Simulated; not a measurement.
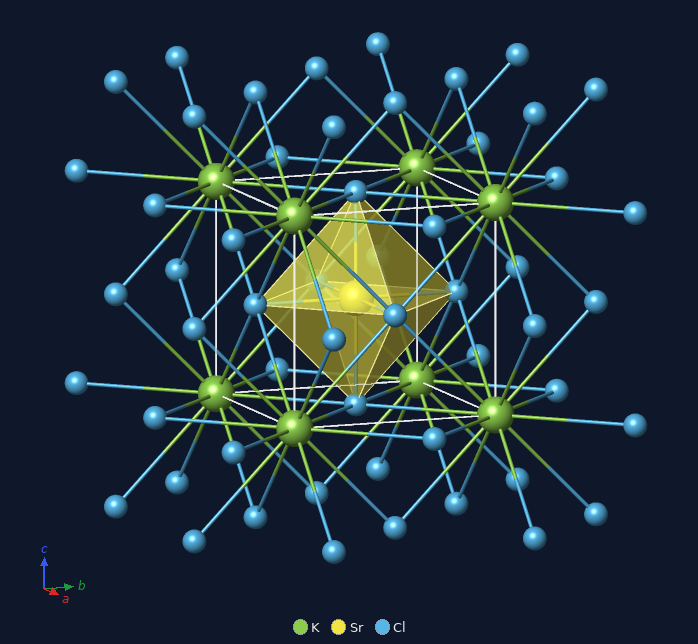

We look at a polyhedral model of the crystal slightly off an axis. The conventional unit cell is outlined; an atom on or near a face, edge or corner is repeated at each equivalent position. Some neighbours outside the box are added.

KSrCl₃, cubic perovskite, space group Pm-3m (No. 221), a = 5.636 Å, b = 5.636 Å, c = 5.636 Å, α = 90.00°, β = 90.00°, γ = 90.00°. The structure was taken from a structure type filled with these elements by a generator (whether the compound takes this form wasn't checked). Earlier steps of the study may have refined or changed the cell and positions. It was run through an electronic-structure code as a DFT input.

This one geometry was computed with an electronic-structure code (DFT, plane waves, PAW) at three levels of theory: r2SCAN, HSE06 and PBE. It was relaxed beforehand with r2SCAN.

Question: How does the band gap change with the level of theory?

Answer: PBE: a gap of 4.48 eV, indirect; r2SCAN: a gap of 5.19 eV, indirect; HSE06: a gap of 5.74 eV, indirect.

Question: Collect the results in a table.

Answer:
| level | cutoff (eV) | k-mesh of the run's cell | gap (eV) | pressure (GPa) |
| --- | --- | --- | --- | --- |
| r2SCAN | 500 | 4×4×4 | 5.19 | 0.0 |
| HSE06 | 420 | 4×4×4 | 5.74 | 0.2 |
| PBE | 420 | 4×4×4 | 4.48 | 0.5 |

Gaps are taken on the k-mesh, the band path or extra points of each run.

Wall times with 5 atoms in the input: PBE single point, 4.3 s; r2SCAN single point, 12 s; HSE06 single point, 2.5 min. They ran on 2 threads (processor not recorded). Launch command: `dft run input.yaml --threads 2 --pin off --max-ram 2211MiB --backend cpu --events-out ev --progress --plain --runs-dir out`. The times give a sense of scale, and aren't a controlled comparison. The program was a development build.
